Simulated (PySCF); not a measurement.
The calculation's input:

```
{"job": {"kind": "nmr", "xc": "PBE0", "basis": "pcSseg-2"}, "charge": 0, "multiplicity": 1}
B     -0.109870     1.244702     0.049657
C     -1.270167     0.214461    -0.229929
C     -0.686859    -0.987389    -0.279012
C      0.803825    -0.895034    -0.066819
C      1.199838     0.368039     0.118751
H     -0.202077     2.425999     0.198861
H     -2.333100     0.370863    -0.357340
H     -1.182013    -1.939097    -0.448014
H      1.437121    -1.777283    -0.069974
H      2.228578     0.655444     0.290955
```

Launched as:

```sh
OMP_NUM_THREADS=1 python probes_run.py task.json out
```

Geometry: PBE0-D3(BJ)/def2-TZVP.

Computed with PySCF, PBE0/pcSseg-2, SCF density, gas phase, non-relativistic.

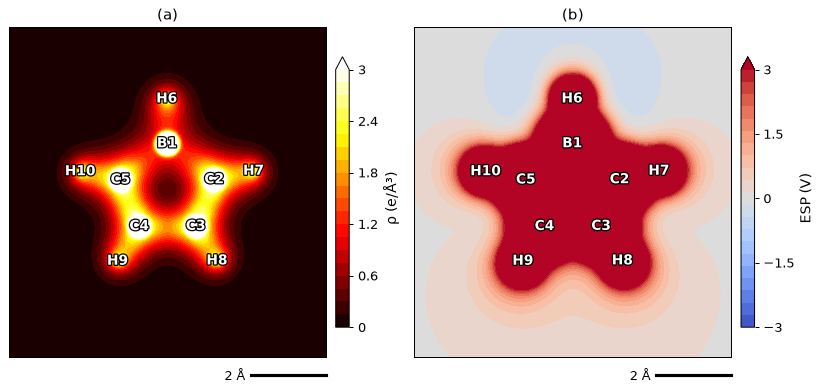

C₄H₅B (Borole). (a) total electron density; (b) molecular electrostatic potential on the molecular plane.

Describe what can be read from this map.

Answer. Atoms in the plane: B, C and H. C–C (1.34 Å): ρ is about 2.3 e/Å³ halfway. C–B (1.58 Å): ρ at the midpoint is about 1.4 e/Å³. C–H (1.08 Å): the density is about 2 e/Å³ at the midpoint. C–C (1.51 Å): ρ is about 1.7 e/Å³ halfway. B–H (1.19 Å): ρ at the midpoint is about 1.3 e/Å³. Outside the dense part of the molecule the potential is most negative (−0.3 V) near H6.

Time and hardware: the PBE0/pcSseg-2 NMR shielding run behind this (10 atoms in its input) needed 25 s on one thread of Intel Xeon Platinum 8488C, with a peak memory of 1.1 GiB. The host was shared with other jobs, which can slow a run.
